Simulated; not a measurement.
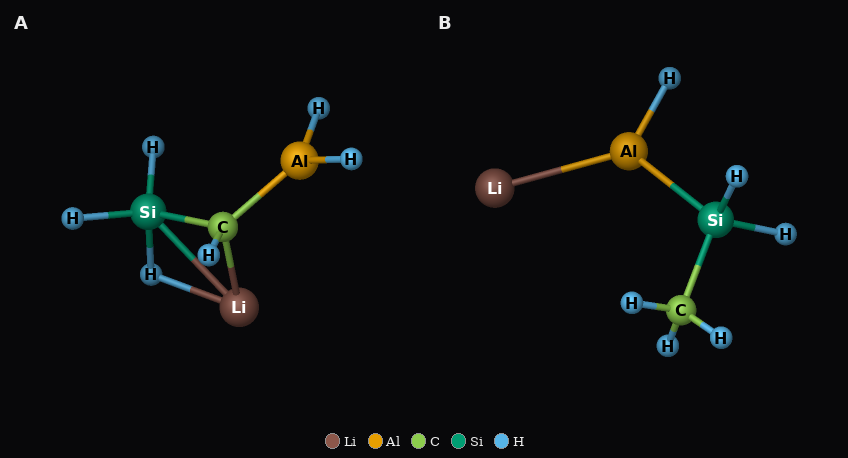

2 stationary structures of one formula. Geometries: PBE0-D4/def2-TZVP. Electronic energies: PBE0-D4/def2-TZVPP, without zero-point energy. No frequency run is at hand to confirm each as a minimum. Each is one conformer, not always the lowest.

**Which structure is the most stable?**

A is lowest; B lies 27.9 kJ/mol above it.

Time and hardware: of two timed runs behind this (PBE0-D4/def2-TZVPP; inputs of 10 atoms), the shorter took 3.9 s of wall time and the longer 4.1 s, on 2 threads of Arm Neoverse V1. The hosts were shared, and the program was a development build.
